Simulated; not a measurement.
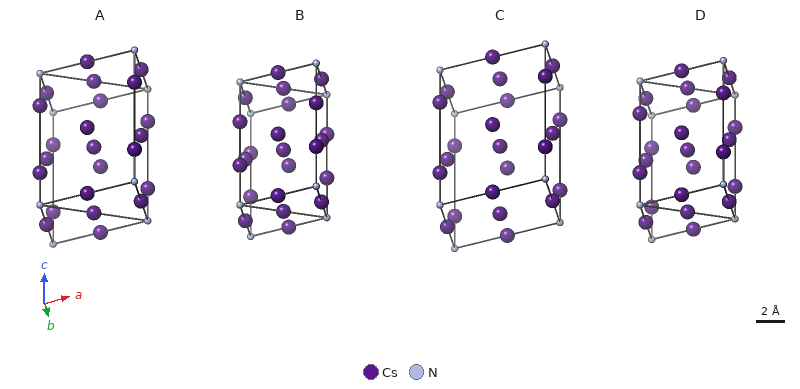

4 geometries from one relaxation of a crystal of Cs8N (a generated structure, set up in P6/mmm) (coarse preliminary run), in shuffled order. Style: ball-and-stick. Shown: the cell of the calculation, from a free direction.

The calculation used DFT PBE, scalar-relativistic, plane waves, PAW. Set-up: plane-wave cutoff 420 eV; k-point mesh 3 × 3 × 2; occupations gaussian; smearing width 0.1 eV; collinear spin; cell and atoms relaxed; force threshold 0.04 eV/Å; at most 70 steps.

Question: Order the frames from highest to lowest energy.

Answer: B, D, A, C. They are steps 0, 3, 6, 11, at +576 meV per atom, +225 meV per atom, +87.5 meV per atom relative to the last. The energy falls by 576 meV per atom in 9 accepted moves (11 points after the start). The largest force component goes from 1.9 to 0.022 eV/Å. The pressure goes from 3.69 to 0.05 GPa. At 2 points the geometry stayed and the basis and grid were re-selected for the new cell (energy shift of 43.8 meV per atom at most each time). The largest moves relative to the cell, 0.88 Å, are those of Cs atoms. N stays in place. The volume changes by +109.3 %, with a = b 6.988 → 9.652 Å (+38.1 %), c 9.622 → 10.554 Å (+9.7 %). Among the contacts that change: Cs–Cs 3.410 → 5.509 Å, Cs–N 3.494 → 4.826 Å, Cs–Cs 3.494 → 4.826 Å, Cs–N 3.106 → 2.523 Å. Near contacts open: Cs–N (3.49 → 4.83 Å). The space group stays P6/mmm (No. 191).

Time and hardware: the PBE cell relaxation behind this (9 atoms in its input) took 6.8 min of wall time on one thread of Arm Neoverse V2, with a peak memory of 1.3 GiB. Launch command: `dft run input.yaml --threads 1 --pin off --max-ram 2560MiB --backend cpu --events-out ev --progress --plain --runs-dir out`. The host was shared, so the time is rough. The program was a development build.
